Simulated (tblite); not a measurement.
# GFN2-xTB run of C3H7BGe (SMILES BC#C[CH2][GeH3])

What is the vertical singlet–triplet gap of C3H7BGe at GFN2-xTB? 

The results are computed with tblite 0.8.0.

7 further runs of the same task are left out: 7 set aside as unsound or not needed.

**1. The structure to begin with**

The species is C3H7BGe (12 atoms), meant as a singlet with charge 0. As SMILES, `BC#C[CH2][GeH3]`. The shape comes from GFN2-xTB, which is rough for such elements, and wasn't checked as a minimum.

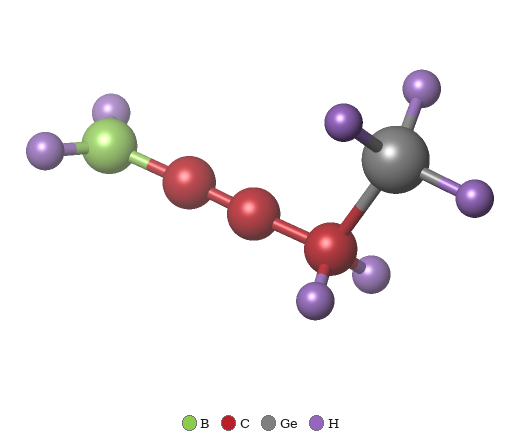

Viewed from a chosen angle; boron green, carbon red, germanium grey, hydrogen purple.

**2. Energy and one-electron properties at GFN2-xTB**

geom.xyz

```xyz
12

B      0.476320     2.913510     0.870090
C      0.233810     1.448010     0.757690
C      0.044500     0.252270     0.688390
C     -0.185020    -1.161300     0.574250
Ge    -0.281550    -1.702470    -1.335220
H      1.571900     3.312090     0.985050
H     -0.431410     3.653520     0.850500
H      0.624430    -1.716250     1.057710
H     -1.127110    -1.431220     1.060430
H     -1.412050    -1.018730    -2.031370
H     -0.496880    -3.183020    -1.422840
H      0.983080    -1.366410    -2.054680
```

job.py

```python
import json
import numpy as np
from tblite.interface import Calculator
from tblite.interface import symbols_to_numbers

symbols = list(map(str, np.loadtxt("geom.xyz", skiprows=2, usecols=0, dtype=str, ndmin=1)))
numbers = np.array(symbols_to_numbers(symbols))
positions = np.loadtxt("geom.xyz", skiprows=2, usecols=(1, 2, 3), ndmin=2) / 0.5291772

calc = Calculator("GFN2-xTB", numbers, positions, charge=0, uhf=0)
calc.set("guess", 2)  # eeqbc
calc.set("accuracy", 0.01)
calc.add("spin-polarization", 1.0)
calc.add("bond-orders")
calc.add("molecular-multipoles")
sp = calc.singlepoint()

thr = 0.3
print(f"E(total): {sp.get('energy') * 2625.4996:.8f} kJ/mol")
eps = np.atleast_2d(sp.get("orbital-energies")) * 27.211386
occ = np.atleast_2d(sp.get("orbital-occupations"))
filled = occ.sum(axis=0) if eps.shape[0] == 1 else occ[0]
homo = np.nonzero(filled > 0.5)[0].max()
print(f"HOMO {eps[0, homo]:.4f} eV")
if homo + 1 < eps.shape[1]:
    print(f"LUMO {eps[0, homo + 1]:.4f} eV, gap {eps[0, homo + 1] - eps[0, homo]:.4f} eV")
mu = sp.get("dipole") * 2.541746
print(f"Dipole moment: {np.linalg.norm(mu):.4f} D, components " + " ".join(f"{c:.4f}" for c in mu))
q = sp.get("charges")
print("atom     charge    atomic energy/Eh")
for i, (s, e) in enumerate(zip(symbols, sp.get("energies"))):
    print(f"{s:<2}{i + 1:<3} {q[i]:9.4f} {e:14.6f}")
bo = sp.get("bond-orders")
bo = bo[..., 0] if bo.ndim == 3 else bo
print("Wiberg-Mayer bond orders above {}:".format(thr))
for i in range(len(symbols)):
    for k in range(i):
        if bo[i, k] > thr:
            print(f"  {symbols[k]}{k + 1}-{symbols[i]}{i + 1}  {bo[i, k]:.3f}")
print("traceless quadrupole (xx xy yy xz yz zz, e bohr^2):", np.round(sp.get("quadrupole"), 4))
out = {k: np.asarray(sp.get(k)).tolist() for k in ("energy", "gradient", "charges", "dipole", "orbital-energies", "orbital-occupations", "bond-orders", "energies", "quadrupole")}
out.update(symbols=symbols, positions=(positions * 0.529177210903).tolist())
json.dump(out, open("results.json", "w"))
```

Started as:

```bash
python job.py
```

Log:

```text
------------------------------------------------------------
  cycle        total energy    energy error   density error
------------------------------------------------------------
      1     -12.94328511574  -1.3175182E+01   2.1326999E-01
      2     -12.98867198100  -4.5386865E-02   1.9131289E-01
      3     -13.06003109841  -7.1359117E-02   9.7296896E-02
      4     -13.05993347223   9.7626183E-05   1.9552374E-02
      5     -13.06265091667  -2.7174444E-03   1.3709773E-02
      6     -13.06619705251  -3.5461358E-03   6.4085338E-03
      7     -13.06647703965  -2.7998714E-04   4.2295949E-03
      8     -13.06658941823  -1.1237858E-04   1.4906891E-03
      9     -13.06660575231  -1.6334084E-05   3.3900193E-04
     10     -13.06660640126  -6.4895309E-07   1.3919522E-04
     11     -13.06660654309  -1.4182454E-07   8.1030723E-05
     12     -13.06660654806  -4.9705502E-09   1.7511980E-05
     13     -13.06660655360  -5.5366716E-09   5.9812866E-06
     14     -13.06660655415  -5.4950888E-10   7.0978830E-07
     15     -13.06660655414   7.4944495E-12   5.5811487E-07
     16     -13.06660655415  -8.5691454E-12   4.0267469E-08
------------------------------------------------------------

 total:                                   0.008 sec
E(total): -34306.37028127 kJ/mol
HOMO -10.5175 eV
LUMO -7.1395 eV, gap 3.3780 eV
Dipole moment: 1.5824 D, components -0.2518 -1.5249 0.3396
atom     charge    atomic energy/Eh
B 1      0.2314      -1.249594
C 2     -0.1233      -2.110346
C 3     -0.0240      -2.104764
C 4     -0.0706      -2.151752
Ge5      0.1012      -2.044276
H 6     -0.0886      -0.510506
H 7     -0.0885      -0.510477
H 8      0.0550      -0.485079
H 9      0.0559      -0.484739
H 10    -0.0148      -0.471476
H 11    -0.0187      -0.472014
H 12    -0.0151      -0.471584
Wiberg-Mayer bond orders above 0.3:
  B1-C4  0.965
  C3-H6  0.858
traceless quadrupole (xx xy yy xz yz zz, e bohr^2): [ 0.1015 -0.0412 -1.2718 -1.0268 -5.5527  1.1703]
```

Run time: 0.18 s. Hardware: 1 thread of Arm Neoverse V1, shared host.

Atomic charges (e):

```
atom  Mulliken
  B1    +0.231
  C2    -0.123
  C3    -0.024
  C4    -0.071
 Ge5    +0.101
  H6    -0.089
  H7    -0.088
  H8    +0.055
  H9    +0.056
 H10    -0.015
 H11    -0.019
 H12    -0.015
```

**3. The triplet**

input.xyz

```xyz
12

B      0.476320     2.913510     0.870090
C      0.233810     1.448010     0.757690
C      0.044500     0.252270     0.688390
C     -0.185020    -1.161300     0.574250
Ge    -0.281550    -1.702470    -1.335220
H      1.571900     3.312090     0.985050
H     -0.431410     3.653520     0.850500
H      0.624430    -1.716250     1.057710
H     -1.127110    -1.431220     1.060430
H     -1.412050    -1.018730    -2.031370
H     -0.496880    -3.183020    -1.422840
H      0.983080    -1.366410    -2.054680
```

job.py

```python
import json
import numpy as np
from tblite.interface import Calculator
from tblite.interface import symbols_to_numbers

symbols = list(map(str, np.loadtxt("input.xyz", skiprows=2, usecols=0, dtype=str, ndmin=1)))
numbers = np.array(symbols_to_numbers(symbols))
positions = np.loadtxt("input.xyz", skiprows=2, usecols=(1, 2, 3), ndmin=2) / 0.5291772

xtb = Calculator("GFN2-xTB", numbers, positions, charge=0, uhf=2)
xtb.set("guess", 2)  # eeqbc
xtb.set("accuracy", 0.01)
xtb.add("spin-polarization", 1.0)
xtb.add("bond-orders")
xtb.add("molecular-multipoles")
res = xtb.singlepoint()

thr = 0.3
print(f"Energy: {res.get('energy') * 27.211386:.8f} eV")
eps = np.atleast_2d(res.get("orbital-energies")) * 27.211386
occ = np.atleast_2d(res.get("orbital-occupations"))
filled = occ.sum(axis=0) if eps.shape[0] == 1 else occ[0]
homo = np.nonzero(filled > 0.5)[0].max()
print("  MO   occupation   energy/eV")
for i in range(max(0, homo - 4), min(eps.shape[1], homo + 5)):
    print(f"{i + 1:4d} {filled[i]:10.4f} {eps[0, i]:12.4f}")
mu = res.get("dipole") * 2.541746
print(f"|mu|: {np.linalg.norm(mu):.4f} D, components " + " ".join(f"{c:.4f}" for c in mu))
q = res.get("charges")
print("atom     charge    atomic energy/Eh")
for i, (s, e) in enumerate(zip(symbols, res.get("energies"))):
    print(f"{s:<2}{i + 1:<3} {q[i]:9.4f} {e:14.6f}")
bo = res.get("bond-orders")
bo = bo[..., 0] if bo.ndim == 3 else bo
print("Bond orders above {}:".format(thr))
for i in range(len(symbols)):
    for k in range(i):
        if bo[i, k] > thr:
            print(f"  {symbols[k]}{k + 1}-{symbols[i]}{i + 1}  {bo[i, k]:.3f}")
print("traceless quadrupole (xx xy yy xz yz zz, e bohr^2):", np.round(res.get("quadrupole"), 4))
out = {k: np.asarray(res.get(k)).tolist() for k in ("energy", "gradient", "charges", "dipole", "orbital-energies", "orbital-occupations", "bond-orders", "energies", "quadrupole")}
out.update(symbols=symbols, positions=(positions * 0.529177210903).tolist())
json.dump(out, open("results.json", "w"))
```

Started as:

```bash
python job.py
```

Log:

```text
------------------------------------------------------------
  cycle        total energy    energy error   density error
------------------------------------------------------------
      1     -12.82134125761  -1.3053239E+01   2.0935285E-01
      2     -12.76984647014   5.1494787E-02   1.9013003E-01
      3     -12.88781509726  -1.1796863E-01   1.1348074E-01
      4     -12.67038883638   2.1742626E-01   1.0565418E-01
      5     -12.94274778363  -2.7235895E-01   1.9807762E-02
      6     -12.94419785706  -1.4500734E-03   1.5949526E-02
      7     -12.94426970202  -7.1844962E-05   1.0629491E-02
      8     -12.94468473978  -4.1503775E-04   5.8323534E-03
      9     -12.94512504031  -4.4030053E-04   2.3477599E-03
     10     -12.94515810404  -3.3063730E-05   1.2287330E-03
     11     -12.94516125739  -3.1533502E-06   5.5133849E-04
     12     -12.94516228179  -1.0244041E-06   2.4432915E-04
     13     -12.94516271355  -4.3176145E-07   1.1463736E-04
     14     -12.94516289178  -1.7822556E-07   4.4404883E-05
     15     -12.94516290345  -1.1669322E-08   1.0920175E-05
     16     -12.94516290410  -6.4739147E-10   2.5733097E-06
     17     -12.94516290403   6.0884631E-11   2.0919881E-06
     18     -12.94516290411  -7.1649353E-11   7.3973426E-07
     19     -12.94516290411  -8.1517015E-12   1.9273741E-07
------------------------------------------------------------

 total:                                   0.009 sec
Energy: -352.25582462 eV
  MO   occupation   energy/eV
  10     1.0000     -11.6291
  11     1.0000     -11.4239
  12     1.0000     -10.6774
  13     1.0000     -10.4919
  14     1.0000      -6.7456
  15     0.0000      -4.1700
  16     0.0000      -3.2475
  17     0.0000      -2.7974
  18     0.0000      -2.6244
|mu|: 0.8284 D, components -0.0352 -0.2450 0.7906
atom     charge    atomic energy/Eh
B 1      0.0485      -1.261288
C 2     -0.1006      -2.090164
C 3     -0.0395      -2.080633
C 4     -0.0738      -2.152561
Ge5      0.0921      -2.041739
H 6      0.0165      -0.463074
H 7      0.0169      -0.462891
H 8      0.0596      -0.483397
H 9      0.0568      -0.484231
H 10    -0.0218      -0.474164
H 11    -0.0328      -0.476905
H 12    -0.0217      -0.474115
Bond orders above 0.3:
  B1-C4  0.764
  C3-H6  0.861
traceless quadrupole (xx xy yy xz yz zz, e bohr^2): [ 0.7448  0.7944  1.758  -0.4094 -4.5177 -2.5028]
```

Wall time 0.17 s (1 thread of Arm Neoverse V1, shared host).

Atomic charges (e):

```
atom  Mulliken
  B1    +0.048
  C2    -0.101
  C3    -0.040
  C4    -0.074
 Ge5    +0.092
  H6    +0.016
  H7    +0.017
  H8    +0.060
  H9    +0.057
 H10    -0.022
 H11    -0.033
 H12    -0.022
```

**4. Outcome**

At GFN2-xTB:

```
                                        quantity         value
                           singlet: total energy  -13.06661 Eh
                          singlet: dipole moment        1.58 D
                            singlet: HOMO energy     -10.52 eV
                            singlet: LUMO energy      -7.14 eV
                          singlet: HOMO–LUMO gap       3.38 eV
               singlet: largest force on an atom    0.017 eV/Å
                           triplet: total energy  -12.94516 Eh
                          triplet: dipole moment        0.83 D
  triplet: HOMO energy (as the program lists it)      -6.75 eV
  triplet: LUMO energy (as the program lists it)      -4.17 eV
               triplet: largest force on an atom    5.418 eV/Å
vertical energy of the triplet above the singlet      3.305 eV
```

**Reading.** At this shape the triplet lies 3.30 eV (76 kcal/mol) above the singlet. Mulliken charges (triplet) run from -0.10 on C2 to +0.09 on Ge5.
